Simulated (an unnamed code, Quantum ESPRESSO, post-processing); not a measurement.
# Conductance against width: a Al chain with one bond drawn out, part 5 of 5

Aim: how the conductance falls as the barrier grows, for a Al chain with one bond drawn out.

Quantum ESPRESSO 7.5; plane-wave DFT, LDA, GBRV ultrasoft pseudopotentials; cross-check by the unnamed code with PAW datasets.

So far. Step 9 (The open system, 1.4 Å): T goes from 1.54 to 0.455, a factor of 3.4. Step 10 (The same in the unnamed code, 1.4 Å): the unnamed code finds T = 0.335 against pwcond's 0.455.

## Step 12: Transmission with pwcond.x, 2.2 Å

Level of this step: transmission by pwcond, lead and junction from one cell; plane-wave DFT, LDA, GBRV ultrasoft pseudopotentials (Quantum ESPRESSO).

Input file j3.cond.in:

```
&inputcond
  outdir = './out'
  prefixt = 'j3.scf'
  tran_file = 'j3.cond.dat'
  bdl = 0.6400000000
  bds = 4.1333333333
  ikind = 1
  ewind = 4.0
  epsproj = 1e-05
  nz1 = 7
  energy0 = 2.0
  denergy = -0.1
/
1
  0.00000000 0.00000000 1.00000000
41
```

On the command line:

```console
> OMP_NUM_THREADS=1 mpirun -n 4 pwcond.x -in j3.cond.in > j3.cond.out
```

Numbers of over 12 decimals in the logs are rounded to 6 here.

The log of the run:

```text
[banner, memory and clock lines left out]
Program PWCOND v.7.5 starts
[citation notice left out]

[...]
./out/j3.scf.save/

[...]
negative rho (up, down):  5.978E-05 0.000E+00
     Reading collected, re-writing distributed wavefunctions

===== INPUT FILE containing all the regions =====

     GEOMETRY:

     lattice parameter (alat)  =      14.1729  a.u.
     the volume                =   11767.4083 (a.u.)^3
     the cross section         =     200.8724 (a.u.)^2
     l of the unit cell        =       4.1333 (alat)
[...]
T_tot    -0.30000      0.73052E-03
   T_tot    -0.40000      0.00000E+00
   T_tot    -0.50000      0.00000E+00
   T_tot    -0.60000      0.00000E+00
   T_tot    -0.70000      0.00000E+00
   T_tot    -0.80000      0.00000E+00
   T_tot    -0.90000      0.00000E+00
   T_tot    -1.00000      0.00000E+00
   T_tot    -1.10000      0.00000E+00
   T_tot    -1.20000      0.00000E+00
   T_tot    -1.30000      0.19929E-01
   T_tot    -1.40000      0.33149E-01
   T_tot    -1.50000      0.41183E-01
   T_tot    -1.60000      0.45820E-01
   T_tot    -1.70000      0.48118E-01
   T_tot    -1.80000      0.48747E-01
   T_tot    -1.90000      0.48156E-01
   T_tot    -2.00000      0.46674E-01

[...]
```

Read from the output:

| Quantity | Value |
| --- | --- |
| transmission at the Fermi level, one spin | 0.03112 |
| conductance | 0.03112 G₀ |

Per spin. Transmission against energy, zero at the Fermi level:

```tsv
energy (eV)	transmission
-2.00	0.0233
-1.70	0.0241
-1.40	0.0166
-1.10	0
-0.80	0
-0.50	0
-0.20	0.00421
0.00	0.0311
0.20	0.0240
0.50	0.0207
0.80	0.0284
1.10	0.0790
1.40	0.119
1.70	0.168
2.00	0.232
```

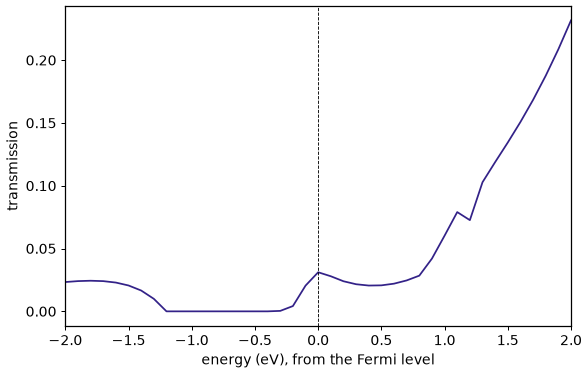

Transmission, plotted against energy.

T goes from 0.455 to 0.0311, a factor of 15.

## Step 13: Cross-check with the unnamed code, 2.2 Å

Level of this step: plane-wave DFT, LDA, unnamed-code PAW (unnamed code).

Input file input.yaml:

```yaml
crystal:
  lattice:
    - [7.5, 0.0, 0.0]
    - [0.0, 7.5, 0.0]
    - [0.0, 0.0, 31.0]
  atoms:
    - { symbol: Al, position: [0.5, 0.5, 0.0] }
    - { symbol: Al, position: [0.5, 0.5, 0.0774193548] }
    - { symbol: Al, position: [0.5, 0.5, 0.1548387097] }
    - { symbol: Al, position: [0.5, 0.5, 0.2322580645] }
    - { symbol: Al, position: [0.5, 0.5, 0.3096774194] }
    - { symbol: Al, position: [0.5, 0.5, 0.3870967742] }
    - { symbol: Al, position: [0.5, 0.5, 0.535483871] }
    - { symbol: Al, position: [0.5, 0.5, 0.6129032258] }
    - { symbol: Al, position: [0.5, 0.5, 0.6903225806] }
    - { symbol: Al, position: [0.5, 0.5, 0.7677419355] }
    - { symbol: Al, position: [0.5, 0.5, 0.8451612903] }
    - { symbol: Al, position: [0.5, 0.5, 0.9225806452] }
kpoints:
  mp_grid: { grid: [1, 1, 4] }
hamiltonian:
  xc: lda
scf:
  occupations: { method: fermi_dirac, width: 0.1 }
  convergence: { dr2_threshold: 1.0e-08 }
output:
  transmission:
    leads: [[0, 1]]
    e_range: [-2.0, 2.0]
    de: 0.05
    kmesh: [1, 1]
    reduced_basis: true
  write_potential: true
  write_density: true
  volumetric_format: npy
```

On the command line:

```console
> dft run input.yaml --threads 4 --pin off --max-ram 8192MiB --backend cpu --events-out ev --progress --plain --runs-dir out
```

The log of the run:

```text
[...]
Crystal: 12 atoms, lattice volume = 1743.750 Å³
Basis set: ecut = 420 eV, 34127 PW (Γ)
Bands: 30, of which v1, the nominal top of the filled ones, is band 18 counted from 1 (17 counted from 0)
Symmetry: 16 space group operations
[...]
k-points: 3 of 4
[...]
k-point 2: bands = [... 14 lower, -2.9125, -2.9125, -2.8398, -2.7299, -2.7299, -2.5175, -2.5175, -2.1575, ... 8 higher]
--- Transmission ---
  basis      : 497 plane waves across, 39 finite elements along
  points     : 1, standing for a mesh of 1 x 1
[...]
channels       : 2.000000e0 a spin
[...]
junction   : crystal 0 to crystal 0, -0.50 to 28.10 Å
    transmission   : 2.747194e-2 a spin
[...]
[key lines of the parts left out:]
SCF converged after 11 iterations
Free energy (F): -6126.844102 eV
Fermi energy:    -2.703207 eV
```

Elapsed: 26 s, on 4 threads; peak memory 1.5 GiB; 90 s of CPU time.

Numbers from this step:

```
free energy                                  : -6126.8441 eV
energy at zero smearing                      : -6126.4891 eV
smearing term TS                             : 0.7099 eV
Fermi energy                                 : -2.703 eV
transmission at the Fermi level, one spin    : 0.02747
step of the lead's Hamiltonian over a period : 7.2 meV
```

Per spin. Table of transmission by energy, zero at the Fermi level:

```tsv
energy (eV)	transmission
-2.000	0.0244
-1.800	0.0250
-1.600	0.0233
-1.400	0.0163
-1.200	0
-1.000	0
-0.800	0
-0.600	0
-0.400	0
-0.200	0.00671
0.000	0.0275
0.200	0.0286
0.400	0.0264
0.600	0.0281
0.800	0.0328
1.000	0.0654
1.200	0.0970
1.400	0.129
1.600	0.164
1.800	0.202
2.000	0.246
```

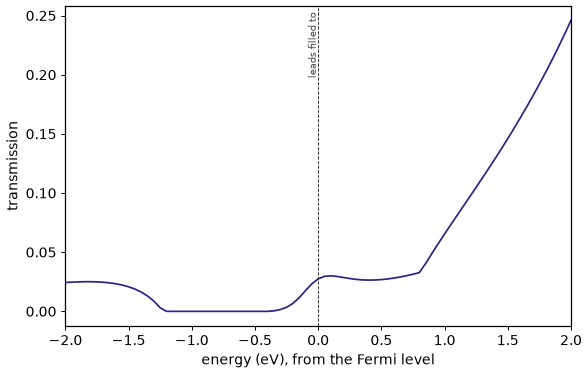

Transmission, plotted against energy.

The unnamed code finds T = 0.0275 against pwcond's 0.0311.

## Step 14: The series side by side

All levels:

```tsv
level	T by pwcond	T by the unnamed code	lead channels
0.3 Å	1.944	1.913	2
0.8 Å	1.536	1.339	2
1.4 Å	0.4545	0.3347	2
2.2 Å	0.03112	0.02747	2
```

## Step 15: Worked from the printed numbers

G = 1.94 × 77.48 µS = 151 µS a cell, a resistance of 6.64 kΩ.

κ = ln(T₁/T₂)/(2Δd) = ln(0.4545/0.03112)/(2 × 0.8 Å) = 1.68 1/Å.

## Step 16: Summary of results

```yaml
conductance_a_cell_at_0p3_a: 1.94 G₀
conductance_a_cell_at_0p8_a: 1.54 G₀
conductance_a_cell_at_1p4_a: 0.455 G₀
conductance_a_cell_at_2p2_a: 0.0311 G₀
fall_of_ln_t_per_a_over_the_last_interval: 3.35
```

The conductance goes from 1.94 G₀ at 0.3 Å to 0.0311 G₀ at 2.2 Å (LDA, GBRV ultrasoft). Interval by interval ln T falls by 0.47, 2.03 and 3.35 per Å: the decay still steepens, so it isn't yet a plain exponential. The last interval gives κ = 1.68 1/Å in T ∝ exp(−2κd), an apparent barrier of (κ/0.512)² = 10.7 eV, while the decay still steepens. The unnamed code follows the series within a factor of 1.36. The geometries are as built, not relaxed, and the leads are short. Semilocal functionals lack the image potential in a vacuum gap.

[Logs are printed without paths, hosts, clocks, repeated set-up lines and the standing remarks that a program may print on its own settings, such as how far it seeks lower states.]

[Hosts, paths, dates, database ids (printed as entryN), source tags and the programs' standing remarks are cut or masked in the printed files.]

[Maps of the electrostatic potential energy from the unnamed code leave out the sawtooth potential of an applied field or a dipole correction, so their vacuum need not be flat; planar profiles and work functions include it.]
